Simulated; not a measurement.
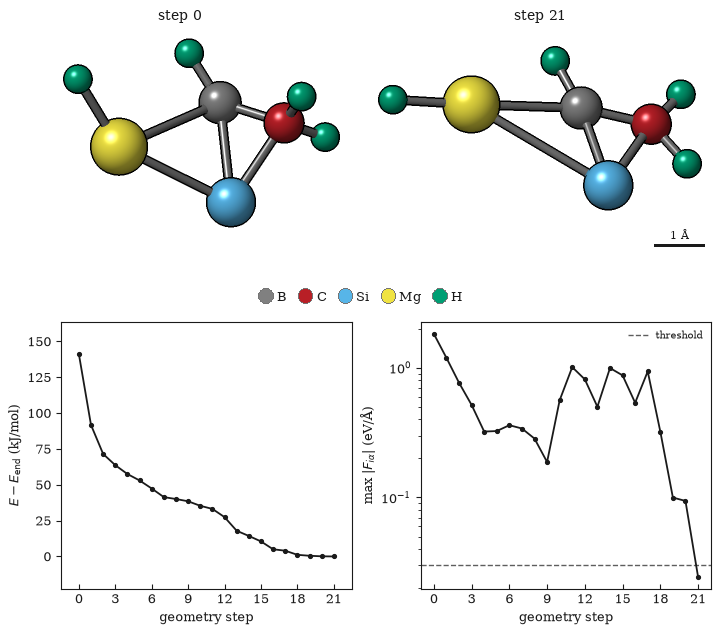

First and last geometry of a relaxation of CH4BMgSi (charge +1), with the history of the run. A ball-and-stick model, seen at a tilt.



Method: RKS PBE-D4/def2-SVP. Set-up: force threshold 0.03 eV/Å; at most 250 steps.

**Read the history and describe the run.**

It converged. The energy falls by 141.1 kJ/mol in 21 geometry steps. The largest force component goes from 1.8 to 0.025 eV/Å. The atom that moves furthest after the best rigid fit is an H atom (1.66 Å). Largest moves by element: H 1.66 Å, Si 1.09 Å, Mg 0.89 Å, B 0.68 Å, C 0.33 Å. Near-neighbour distances that change, for instance: H–Si 2.695 → 1.911 Å, Mg–Si 2.686 → 3.216 Å, B–Mg 2.770 → 2.354 Å, B–Si 2.148 → 1.952 Å. Bond angles that change, for instance: Si–C–H 102.6° → 172.5°, B–Mg–H 108.8° → 178.0°, C–B–Mg 105.8° → 166.1°. Cost: 40 s on 2 threads of Intel Xeon Platinum 8259CL @ 2.50GHz (shared host).

```
step  E − E(0), kJ/mol  largest force component, eV/Å
   0              0.00                         1.8232
   1            -49.45                         1.1914
   2            -69.65                         0.7659
   3            -77.47                         0.5167
   4            -83.65                         0.3221
   5            -88.12                         0.3250
   6            -93.74                         0.3606
   7            -99.75                         0.3401
   8           -101.08                         0.2844
   9           -102.65                         0.1877
  10           -105.81                         0.5616
  11           -107.97                         1.0105
  12           -113.71                         0.8135
  13           -123.21                         0.5003
  14           -126.84                         0.9944
  15           -130.63                         0.8733
  16           -136.13                         0.5371
  17           -137.13                         0.9363
  18           -139.99                         0.3224
  19           -140.66                         0.0999
  20           -141.04                         0.0940
  21           -141.15                         0.0245
```
